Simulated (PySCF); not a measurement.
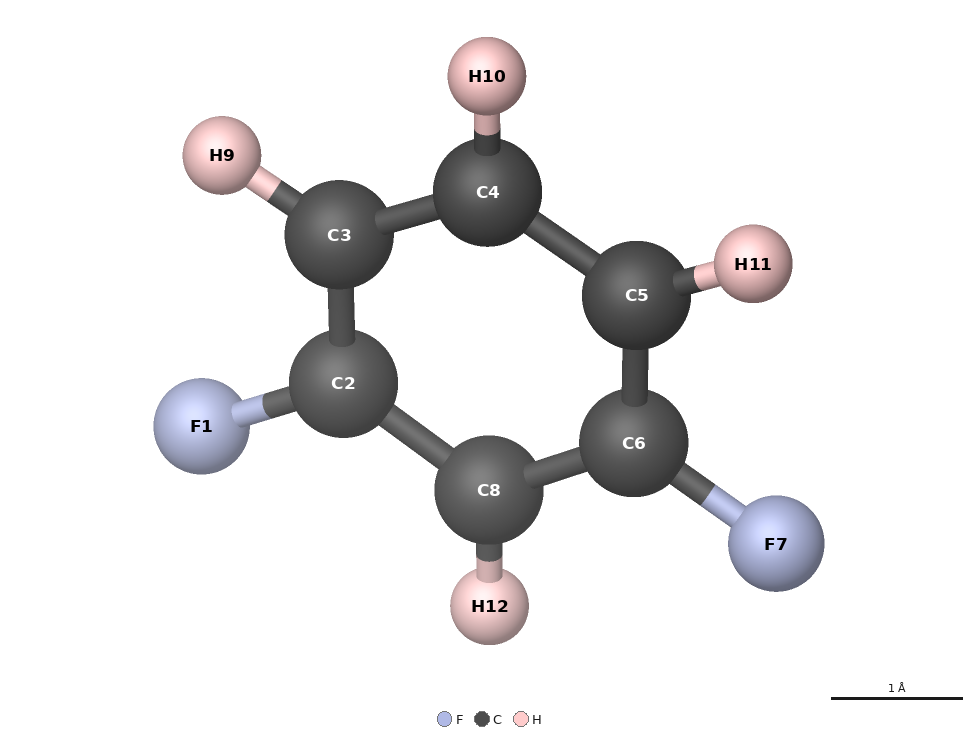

Orthographic view with a scale bar. The geometry was computed by an optimisation with PBE0-D3(BJ)/def2-TZVP. No frequency run is at hand to confirm it as a minimum.

Reconstruct the coordinates (Å) as seen: x to the right, y up, z towards the viewer, origin at the mean of the atomic positions.

```xyz
12
C6H4F2
F   -2.19  -0.64  -1.42
C   -1.11  -0.31  -0.71
C   -1.14   0.82   0.08
C   -0.01   1.15   0.81
C    1.13   0.36   0.75
C    1.11  -0.77  -0.05
F    2.20  -1.54  -0.11
C    0.01  -1.13  -0.79
H   -2.03   1.43   0.11
H   -0.01   2.03   1.43
H    2.02   0.60   1.32
H    0.01  -2.01  -1.42
```

Cost: the PBE0-D3(BJ)/def2-TZVP geometry optimisation behind this took 7.7 min (wall time) on 2 threads of Intel Xeon at 2.5 GHz. Shared host.
